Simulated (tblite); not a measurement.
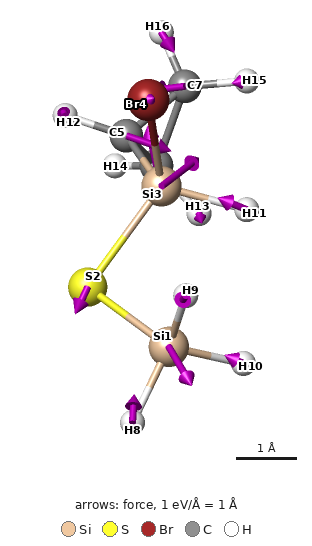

Starting geometry of C₃H₉BrSSi₂ with the computed forces as purple arrows. The picture is a ball-and-stick view, seen from a free direction.

Level of theory: tblite, GFN2-xTB geometry optimisation, gas phase. 

Is this structure relaxed? If not, where do the atoms go?

It isn't relaxed: the largest force vector, on a Si atom, is 1.25 eV/Å. The final displacements have little in common with the starting forces (cosine between the two patterns 0.10). After 142 geometry steps the energy has fallen by 4.08 kcal/mol. The largest move after the best rigid fit is that of the Br atom, 0.95 Å. By element the largest moves are Br 0.95 Å, H 0.85 Å, Si 0.50 Å, S 0.38 Å, C 0.27 Å. Some distances before and after: H–Si 1.486 → 1.455 Å, S–Si 2.112 → 2.142 Å, Br–Si 2.210 → 2.231 Å, C–Si 1.886 → 1.866 Å. Among the angles between lasting bonds that change: Si–S–Si 95.3° → 104.1°, S–Si–H 109.2° → 101.6°, Br–Si–H 109.9° → 103.3°. Among other motions, torsion angles change about S–Si by about 30°. The run took 1.9 s on 1 thread of Intel(R) Xeon(R) Processor @ 2.70GHz, with other jobs on the host.
